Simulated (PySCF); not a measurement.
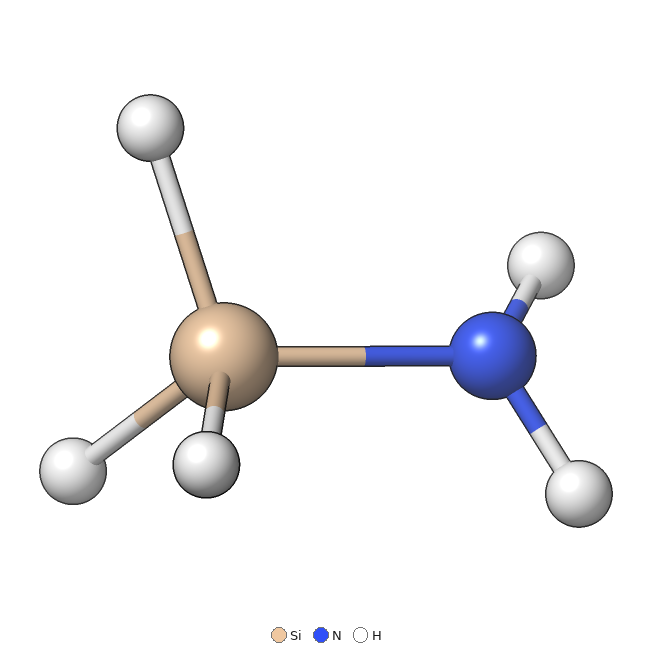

The computed structure is the end point of a PBE0-D4/def2-TZVP optimisation. No frequency run is at hand to confirm it as a minimum. Method: CCSD(T)/CBS estimate, frozen core: MP2 correlation extrapolated from def2-TZVPP and def2-QZVPP, CCSD(T) minus MP2 from the smaller set (PySCF 2.14.0).

> Estimate the T1 diagnostic.

0.009.
